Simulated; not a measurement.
## Geometry relaxation of CH5BNO (charge +1)

System: CH5BNO, charge +1, SMILES B[NH+]=CO.
Method: RHF/def2-SVP.

It belongs to a series of runs on one base structure; here: end point B relaxed.

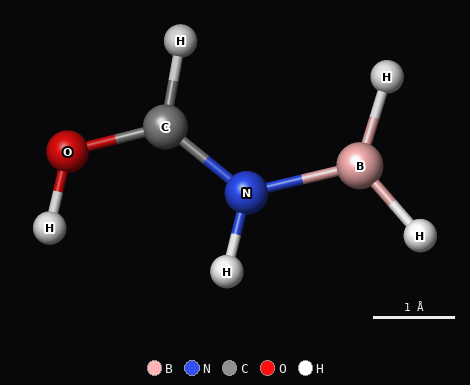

Figure 1. The input geometry (ball-and-stick view, seen on its broad side). Bond lengths as drawn: B–H 1.16 to 1.17 Å, B–N 1.45 Å, C–H 1.09 Å, C–N 1.31 Å, C–O 1.26 Å, H–N 1.02 Å and H–O 0.98 Å.

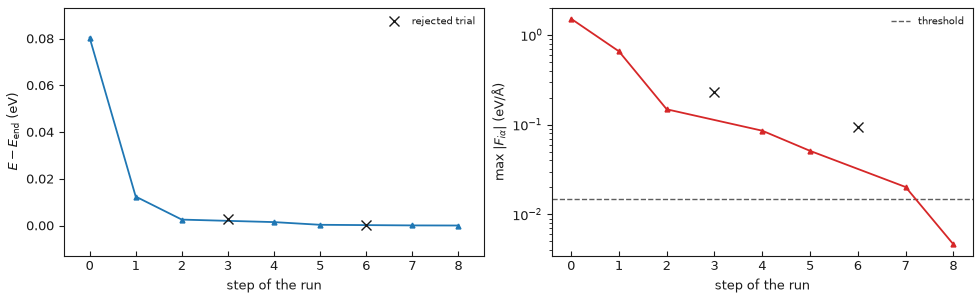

Figure 2. Progress of the relaxation, step by step (the first geometry is step 0 here and step 1 in the log).

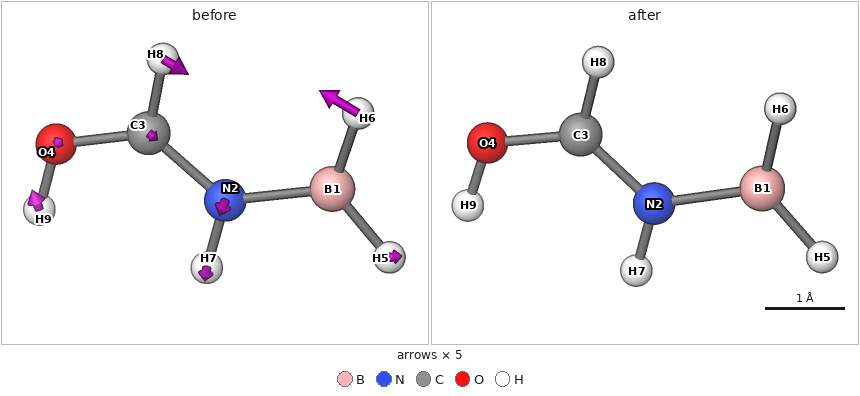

Figure 3. Before (left) and after (right) the relaxation, at one scale (ball-and-stick view, seen at a tilt). The pink arrows give the displacements, magnified 5 times. Over 8 geometry steps the energy falls by 0.080 eV. Largest force component: 1.5 eV/Å at the start, 0.0046 eV/Å at the end. The line search rejected the trial steps at points 3, 6 (counted from 0) and went back. The atom that moves furthest after the best rigid fit is H6 (0.12 Å). By element the largest moves are H 0.12 Å, N 0.05 Å, C 0.03 Å, O 0.02 Å, B 0.01 Å. Distances before and after: O4–H9 0.983 → 0.956 Å, B1–N2 1.454 → 1.481 Å, B1–H5 1.161 → 1.184 Å, B1–H6 1.166 → 1.187 Å. Among the angles that change: H5–B1–H6 122.3° → 126.4°, B1–N2–C3 127.3° → 123.3°, N2–B1–H6 120.3° → 116.7°. (Atoms are counted from 1 in the order of the input.)

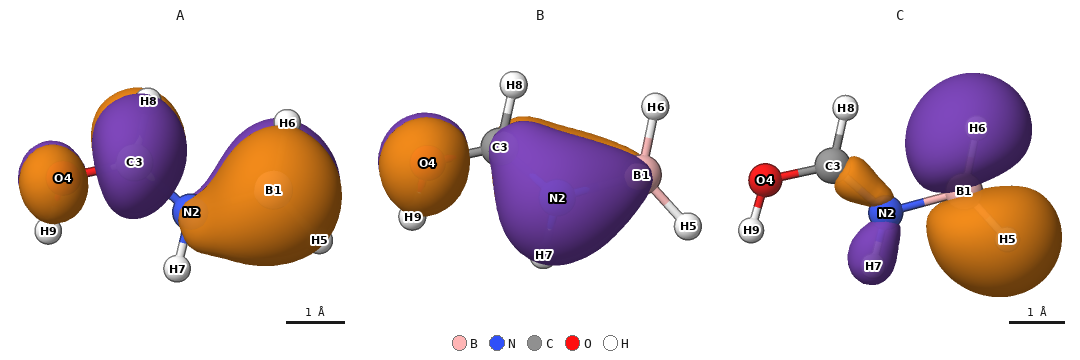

Figure 4. Three frontier orbitals at ±0.1 Å⁻³ᐟ² (orange and purple are the two phases). B is the HOMO−1 (−19.75 eV). C is the HOMO (−19.08 eV). By Hirshfeld shares it lies mainly on B1 (40 %), H5 (25 %) and H6 (25 %); it is symmetric in the molecular plane (σ or in-plane lone-pair type). A is the LUMO (−3.50 eV). The HOMO–LUMO gap is 15.58 eV between the orbital energies.

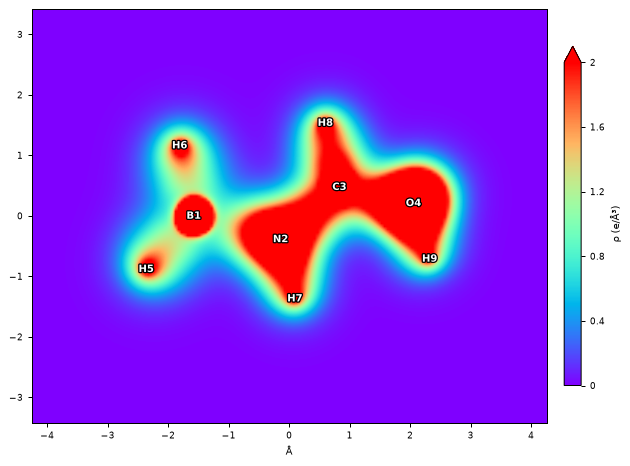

Figure 5. Total electron density on the molecular plane. Atoms in the plane: B, N, C, O and H. C–O (1.26 Å): ρ is about 3 e/Å³ halfway. C–N (1.30 Å): ρ at the midpoint is about 2.7 e/Å³. B–N (1.48 Å): ρ is about 1.7 e/Å³ halfway. N–H (1.01 Å): ρ at the midpoint is about 2.9 e/Å³, with its minimum of 2.3 e/Å³ about 0.8 Å from N.

The input that produced these results follows, with the program's output.

Input:
```yaml
crystal:
  periodic: [false, false, false]
  atoms:
    - { symbol: B, position_ang: [-0.08083, 1.00087, -0.89468] }
    - { symbol: "N", position_ang: [0.48635, -0.25035, -0.41805] }
    - { symbol: C, position_ang: [0.16706, -0.90381, 0.67496] }
    - { symbol: O, position_ang: [0.66605, -1.98938, 1.07435] }
    - { symbol: H, position_ang: [0.33422, 1.43021, -1.89057] }
    - { symbol: H, position_ang: [-0.91716, 1.53718, -0.28469] }
    - { symbol: H, position_ang: [1.21356, -0.67758, -0.98647] }
    - { symbol: H, position_ang: [-0.60838, -0.50326, 1.33478] }
    - { symbol: H, position_ang: [1.36681, -2.39221, 0.51489] }
total_charge: 1
basis:
  gaussian: { orbitals: def2-SVP }
hamiltonian:
  xc: hf
relax:
  f_tol: 0.015
  max_steps: 40
output:
  orbitals: {}
```

Run as:
```bash
dft run input.yaml --threads 1 --pin off --max-ram 2048MiB --backend cpu --events-out ev --progress --plain --runs-dir out
```

The program's output:
```
The last accepted step is kept in [file] (removed where the run ends without a failure and the disk answers)
Engine: dft, x86_64-unknown-linux-gnu
Functional definition: HF
  exchange = exact_x
  correlation = 0
908 factors; integrals over basis functions are off by at most 2.4e-4 eV
mean field evaluation 1: about -5286.1673 eV, gradient 4.4e1 eV
mean field evaluation 2: about -5286.1685 eV, gradient 4.4e1 eV
mean field evaluation 4: about -5290.0057 eV, gradient 3.3e0 eV
mean field evaluation 8: about -5290.0384 eV, gradient 1.6e-4 eV
mean field -5290.03836739 eV, -194.4053242849 hartree, gradient 2.5e-5 eV, S^2 0.000000; 0 other end points of the search recorded, 0 dependent functions left out
the calculation of the forces begins
reference -5290.03836739 eV, -194.4053242849 hartree; 15, 15 occupied and 66, 66 virtual orbitals, 908 factors
relax step   1: F+E_penalty+E_count = -5290.03836739 eV  Δ(F+E_penalty+E_count) = +0.000e0 eV  max|allowed force component| = 1.519e0 eV/Å  Δτ_max = 0.0000 Å  (28 SCF iters, accepted)
these checks for a lower state are left out or cut short: starts, cluster_reference, orbital_swaps, neighbouring_geometries, increment
908 factors; integrals over basis functions are off by at most 2.8e-4 eV
mean field evaluation 16: about -5290.1064 eV, gradient 2.7e-5 eV
mean field -5290.10639817 eV, -194.4078243697 hartree, gradient 2.7e-5 eV, S^2 0.000000; 0 other end points of the search recorded, 0 dependent functions left out
the calculation of the forces begins
reference -5290.10639817 eV, -194.4078243697 hartree; 15, 15 occupied and 66, 66 virtual orbitals, 908 factors
relax step   2: F+E_penalty+E_count = -5290.10639817 eV  Δ(F+E_penalty+E_count) = -6.803e-2 eV  max|allowed force component| = 6.587e-1 eV/Å  Δτ_max = 0.0605 Å  (23 SCF iters, accepted)
these checks for a lower state are left out or cut short: starts, cluster_reference, orbital_swaps, neighbouring_geometries, increment
908 factors; integrals over basis functions are off by at most 3.0e-4 eV
mean field -5290.11625646 eV, -194.4081866552 hartree, gradient 1.9e-5 eV, S^2 0.000000; 0 other end points of the search recorded, 0 dependent functions left out
the calculation of the forces begins
reference -5290.11625646 eV, -194.4081866552 hartree; 15, 15 occupied and 66, 66 virtual orbitals, 908 factors
relax step   3: F+E_penalty+E_count = -5290.11625646 eV  Δ(F+E_penalty+E_count) = -9.858e-3 eV  max|allowed force component| = 1.488e-1 eV/Å  Δτ_max = 0.0465 Å  (24 SCF iters, accepted)
these checks for a lower state are left out or cut short: starts, cluster_reference, orbital_swaps, neighbouring_geometries, increment
908 factors; integrals over basis functions are off by at most 3.0e-4 eV
mean field -5290.11608968 eV, -194.4081805261 hartree, gradient 2.2e-5 eV, S^2 0.000000; 0 other end points of the search recorded, 0 dependent functions left out
the calculation of the forces begins
reference -5290.11608968 eV, -194.4081805261 hartree; 15, 15 occupied and 66, 66 virtual orbitals, 908 factors
relax step   4: F+E_penalty+E_count = -5290.11608968 eV  Δ(F+E_penalty+E_count) = +1.668e-4 eV  max|allowed force component| = 2.342e-1 eV/Å  Δτ_max = 0.0057 Å  (24 SCF iters, rejected (line search))
these checks for a lower state are left out or cut short: starts, cluster_reference, orbital_swaps, neighbouring_geometries, increment
908 factors; integrals over basis functions are off by at most 3.0e-4 eV
mean field -5290.11732595 eV, -194.4082259585 hartree, gradient 2.2e-5 eV, S^2 0.000000; 0 other end points of the search recorded, 0 dependent functions left out
the calculation of the forces begins
reference -5290.11732595 eV, -194.4082259585 hartree; 15, 15 occupied and 66, 66 virtual orbitals, 908 factors
relax step   5: F+E_penalty+E_count = -5290.11732595 eV  Δ(F+E_penalty+E_count) = -1.069e-3 eV  max|allowed force component| = 8.585e-2 eV/Å  Δτ_max = 0.0028 Å  (25 SCF iters, accepted)
these checks for a lower state are left out or cut short: starts, cluster_reference, orbital_swaps, neighbouring_geometries, increment
908 factors; integrals over basis functions are off by at most 2.9e-4 eV
mean field evaluation 32: about -5290.1143 eV, gradient 1.0e0 eV
mean field -5290.11847985 eV, -194.4082683635 hartree, gradient 2.1e-5 eV, S^2 0.000000; 0 other end points of the search recorded, 0 dependent functions left out
the calculation of the forces begins
reference -5290.11847985 eV, -194.4082683635 hartree; 15, 15 occupied and 66, 66 virtual orbitals, 908 factors
relax step   6: F+E_penalty+E_count = -5290.11847985 eV  Δ(F+E_penalty+E_count) = -1.154e-3 eV  max|allowed force component| = 5.119e-2 eV/Å  Δτ_max = 0.0171 Å  (24 SCF iters, accepted)
these checks for a lower state are left out or cut short: starts, cluster_reference, orbital_swaps, neighbouring_geometries, increment
908 factors; integrals over basis functions are off by at most 3.0e-4 eV
mean field -5290.11841795 eV, -194.4082660884 hartree, gradient 2.1e-5 eV, S^2 0.000000; 0 other end points of the search recorded, 0 dependent functions left out
the calculation of the forces begins
reference -5290.11841795 eV, -194.4082660884 hartree; 15, 15 occupied and 66, 66 virtual orbitals, 908 factors
relax step   7: F+E_penalty+E_count = -5290.11841795 eV  Δ(F+E_penalty+E_count) = +6.191e-5 eV  max|allowed force component| = 9.457e-2 eV/Å  Δτ_max = 0.0107 Å  (25 SCF iters, rejected (line search))
these checks for a lower state are left out or cut short: starts, cluster_reference, orbital_swaps, neighbouring_geometries, increment
908 factors; integrals over basis functions are off by at most 3.0e-4 eV
mean field -5290.11874417 eV, -194.4082780770 hartree, gradient 2.1e-5 eV, S^2 0.000000; 0 other end points of the search recorded, 0 dependent functions left out
the calculation of the forces begins
reference -5290.11874417 eV, -194.4082780770 hartree; 15, 15 occupied and 66, 66 virtual orbitals, 908 factors
relax step   8: F+E_penalty+E_count = -5290.11874417 eV  Δ(F+E_penalty+E_count) = -2.643e-4 eV  max|allowed force component| = 2.023e-2 eV/Å  Δτ_max = 0.0053 Å  (24 SCF iters, accepted)
these checks for a lower state are left out or cut short: starts, cluster_reference, orbital_swaps, neighbouring_geometries, increment
908 factors; integrals over basis functions are off by at most 3.0e-4 eV
mean field -5290.11878552 eV, -194.4082795964 hartree, gradient 3.1e-5 eV, S^2 0.000000; 0 other end points of the search recorded, 0 dependent functions left out
the calculation of the forces begins
reference -5290.11878552 eV, -194.4082795964 hartree; 15, 15 occupied and 66, 66 virtual orbitals, 908 factors
relax step   9: F+E_penalty+E_count = -5290.11878552 eV  Δ(F+E_penalty+E_count) = -4.135e-5 eV  max|allowed force component| = 4.649e-3 eV/Å  Δτ_max = 0.0027 Å  (18 SCF iters, accepted)
908 factors; integrals over basis functions are off by at most 3.0e-4 eV
mean field -5290.11878552 eV, -194.4082795964 hartree, gradient 3.1e-5 eV, S^2 0.000000; 1 other end points of the search recorded, 0 dependent functions left out
the calculation of the forces begins
reference -5290.11878552 eV, -194.4082795964 hartree; 15, 15 occupied and 66, 66 virtual orbitals, 908 factors
Total energy: -5290.11878552 eV, -194.4082795964 hartree
Atom 0 at    -0.084261     1.001755    -0.889207 Å, force     0.002001    -0.002745     0.000142 eV/Å
Atom 1 at     0.521928    -0.274203    -0.443573 Å, force    -0.002274     0.004338    -0.000982 eV/Å
Atom 2 at     0.172524    -0.887385     0.648542 Å, force     0.000890    -0.004649     0.002882 eV/Å
Atom 3 at     0.649564    -1.971107     1.078860 Å, force    -0.001192     0.003023    -0.001129 eV/Å
Atom 4 at     0.320081     1.460969    -1.902604 Å, force    -0.000531     0.000442     0.000253 eV/Å
Atom 5 at    -0.928576     1.463083    -0.193660 Å, force     0.000211    -0.000014    -0.000368 eV/Å
Atom 6 at     1.242206    -0.692184    -1.012430 Å, force     0.000719    -0.000388    -0.000655 eV/Å
Atom 7 at    -0.600322    -0.454063     1.274054 Å, force     0.000017     0.000251    -0.000113 eV/Å
Atom 8 at     1.334535    -2.395194     0.564538 Å, force     0.000160    -0.000258    -0.000031 eV/Å
Dipole moment:     0.226766    -0.130339    -0.180326 e Å
```

Trajectory as extended XYZ (Å, eV, eV/Å), 9 frames, from step=1 to step=9:
```
9
Properties=species:S:1:pos:R:3:forces:R:3 step=1 energy=-5290.03837
B    -0.0808    1.0009   -0.8947   -0.2745   0.3881   0.0079
N     0.4864   -0.2504   -0.4180    0.7761  -1.5191   0.4687
C     0.1671   -0.9038    0.6750   -0.4351   0.6012  -0.0579
O     0.6661   -1.9894    1.0743    1.0442  -0.3593  -1.0591
H     0.3342    1.4302   -1.8906    0.3507   0.1200  -0.6080
H    -0.9172    1.5372   -0.2847   -0.4472   0.0791   0.5274
H     1.2136   -0.6776   -0.9865   -0.2761   0.2352   0.1418
H    -0.6084   -0.5033    1.3348    0.2274  -0.0394  -0.2547
H     1.3668   -2.3922    0.5149   -0.9655   0.4943   0.8339
9
Properties=species:S:1:pos:R:3:forces:R:3 step=2 energy=-5290.10640
B    -0.0811    1.0024   -0.8910   -0.2287   0.3141  -0.0560
N     0.5005   -0.2618   -0.4265    0.3620  -0.6587   0.1581
C     0.1673   -0.8973    0.6623   -0.1835   0.3216   0.0258
O     0.6616   -1.9804    1.0703    0.2843  -0.1414  -0.2701
H     0.3389    1.4361   -1.9044    0.0718   0.0305  -0.1081
H    -0.9304    1.5043   -0.2356   -0.0481  -0.0386   0.1233
H     1.2233   -0.6844   -0.9925   -0.0649   0.0839  -0.0026
H    -0.6021   -0.4822    1.3088    0.0436  -0.0114  -0.0884
H     1.3497   -2.3851    0.5333   -0.2366   0.1001   0.2180
9
Properties=species:S:1:pos:R:3:forces:R:3 step=3 energy=-5290.11626
B    -0.0897    0.9998   -0.8955    0.0637   0.0907   0.1014
N     0.5163   -0.2716   -0.4366    0.0228  -0.0171  -0.0241
C     0.1754   -0.8861    0.6573   -0.1488  -0.0554  -0.1130
O     0.6565   -1.9724    1.0754   -0.0363   0.0428   0.0970
H     0.3316    1.4544   -1.9060   -0.0605  -0.0309   0.0115
H    -0.9272    1.4764   -0.1985    0.0071  -0.0437  -0.0597
H     1.2341   -0.6933   -1.0049    0.0293   0.0133  -0.0213
H    -0.6067   -0.4663    1.2806    0.0515   0.0410   0.0412
H     1.3374   -2.3891    0.5527    0.0713  -0.0408  -0.0331
9
Properties=species:S:1:pos:R:3:forces:R:3 step=4 energy=-5290.11609 accepted=F
B    -0.0893    1.0007   -0.8956    0.0642   0.0761   0.1023
N     0.5156   -0.2726   -0.4400    0.0331  -0.0166  -0.0595
C     0.1758   -0.8864    0.6538   -0.2342   0.0348  -0.0295
O     0.6570   -1.9679    1.0789    0.0301  -0.0833   0.0825
H     0.3321    1.4577   -1.9049   -0.0623  -0.0293   0.0131
H    -0.9258    1.4743   -0.1956    0.0034  -0.0336  -0.0636
H     1.2327   -0.6946   -1.0090    0.0346   0.0163  -0.0221
H    -0.6064   -0.4704    1.2792    0.0366   0.0896   0.0126
H     1.3359   -2.3891    0.5577    0.0944  -0.0540  -0.0357
9
Properties=species:S:1:pos:R:3:forces:R:3 step=5 energy=-5290.11733
B    -0.0883    1.0010   -0.8941    0.0571   0.0560   0.0691
N     0.5164   -0.2719   -0.4370    0.0050  -0.0148  -0.0221
C     0.1733   -0.8872    0.6557   -0.0859  -0.0350  -0.0724
O     0.6564   -1.9720    1.0762   -0.0102   0.0125   0.0416
H     0.3305    1.4540   -1.9059   -0.0481  -0.0195   0.0118
H    -0.9274    1.4757   -0.1991   -0.0011  -0.0300  -0.0381
H     1.2346   -0.6931   -1.0052    0.0256   0.0121  -0.0193
H    -0.6059   -0.4654    1.2812    0.0325   0.0323   0.0262
H     1.3380   -2.3894    0.5528    0.0249  -0.0135   0.0032
9
Properties=species:S:1:pos:R:3:forces:R:3 step=6 energy=-5290.11848
B    -0.0848    1.0028   -0.8895   -0.0006  -0.0205   0.0227
N     0.5202   -0.2732   -0.4426   -0.0234   0.0264   0.0053
C     0.1727   -0.8886    0.6493    0.0155  -0.0035  -0.0175
O     0.6507   -1.9723    1.0790   -0.0204   0.0131   0.0134
H     0.3230    1.4576   -1.9030   -0.0035   0.0151  -0.0109
H    -0.9288    1.4663   -0.1959   -0.0102   0.0084   0.0046
H     1.2394   -0.6855   -1.0158    0.0288  -0.0512   0.0121
H    -0.6003   -0.4567    1.2762    0.0079  -0.0007  -0.0091
H     1.3357   -2.3987    0.5669    0.0059   0.0129  -0.0205
9
Properties=species:S:1:pos:R:3:forces:R:3 step=7 energy=-5290.11842 accepted=F
B    -0.0860    1.0029   -0.8880    0.0406  -0.0351  -0.0200
N     0.5228   -0.2740   -0.4451    0.0799  -0.0633  -0.0468
C     0.1737   -0.8873    0.6469   -0.0397   0.0055   0.0503
O     0.6487   -1.9711    1.0802    0.0071   0.0254  -0.0364
H     0.3194    1.4609   -1.9013   -0.0089   0.0149  -0.0030
H    -0.9302    1.4634   -0.1919    0.0021  -0.0047   0.0017
H     1.2452   -0.6943   -1.0143   -0.0946   0.0735   0.0561
H    -0.5994   -0.4527    1.2716    0.0059  -0.0045  -0.0039
H     1.3335   -2.3959    0.5665    0.0075  -0.0117   0.0020
9
Properties=species:S:1:pos:R:3:forces:R:3 step=8 energy=-5290.11874
B    -0.0843    1.0022   -0.8895   -0.0011  -0.0083   0.0103
N     0.5213   -0.2740   -0.4432   -0.0118   0.0156   0.0004
C     0.1727   -0.8880    0.6489    0.0049  -0.0052  -0.0013
O     0.6500   -1.9718    1.0791   -0.0090   0.0116   0.0001
H     0.3207    1.4605   -1.9029    0.0016   0.0009  -0.0033
H    -0.9286    1.4646   -0.1949   -0.0040   0.0011   0.0040
H     1.2412   -0.6899   -1.0135    0.0144  -0.0202   0.0007
H    -0.6002   -0.4553    1.2749    0.0021   0.0008  -0.0033
H     1.3350   -2.3967    0.5656    0.0029   0.0037  -0.0076
9
Properties=species:S:1:pos:R:3:forces:R:3 step=9 energy=-5290.11879
B    -0.0843    1.0018   -0.8892    0.0020  -0.0027   0.0001
N     0.5219   -0.2742   -0.4436   -0.0023   0.0043  -0.0010
C     0.1725   -0.8874    0.6485    0.0009  -0.0046   0.0029
O     0.6496   -1.9711    1.0789   -0.0012   0.0030  -0.0011
H     0.3201    1.4610   -1.9026   -0.0005   0.0004   0.0003
H    -0.9286    1.4631   -0.1937    0.0002   0.0000  -0.0004
H     1.2422   -0.6922   -1.0124    0.0007  -0.0004  -0.0007
H    -0.6003   -0.4541    1.2741    0.0000   0.0003  -0.0001
H     1.3345   -2.3952    0.5645    0.0002  -0.0003   0.0000
```

Key numbers:

```json
{"quantity": "outcome", "value": "converged"}
{"quantity": "total energy", "value": "−5290.1188 eV"}
{"quantity": "mean-field energy", "value": "−5290.1188 eV"}
{"quantity": "largest force (length of the vector) at the end", "value": "0.006 eV/Å"}
{"quantity": "hardware", "value": "1 thread of an x86-64 CPU, shared host"}
{"quantity": "wall time", "value": "18 s"}
{"quantity": "peak memory", "value": "0.16 GiB"}
```
